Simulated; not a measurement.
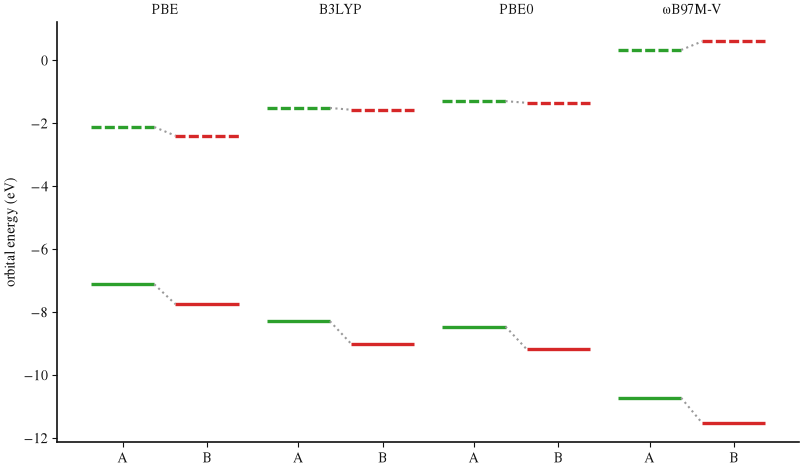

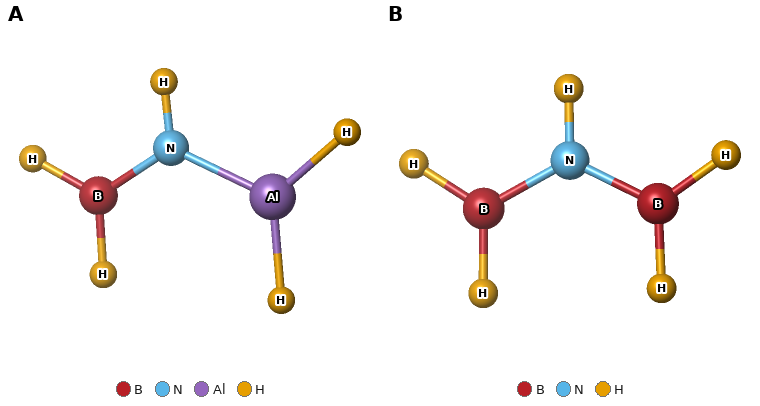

One change: A, AlBNH₅ (SMILES B[NH][AlH2]), becomes B, B₂NH₅ (SMILES BNB). AlH₂ on N is replaced by BH₂. HOMO (solid) and LUMO (dashed) computed in def2-TZVPP at PBE0-D4/def2-TZVP geometries, both minima by their frequencies, gas phase. Empty levels above zero depend strongly on the basis.

What does the change do to HOMO and LUMO?

PBE: the HOMO falls by 0.63 eV, the LUMO falls by 0.27 eV, and the separation goes from 5.00 to 5.35 eV. B3LYP: the HOMO falls by 0.71 eV, the LUMO falls by 0.06 eV, and the separation goes from 6.77 to 7.43 eV. PBE0: the HOMO falls by 0.72 eV, the LUMO falls by 0.05 eV, and the separation goes from 7.16 to 7.83 eV. ωB97M-V: the HOMO falls by 0.80 eV, the LUMO rises by 0.27 eV, and the separation goes from 11.05 to 12.13 eV.

Do the functionals agree on the effect?

Not on every direction; the HOMO shift lies between −0.80 and −0.63 eV and the LUMO shift between −0.27 and 0.27 eV, while the separations themselves differ by up to 6.8 eV between functionals.
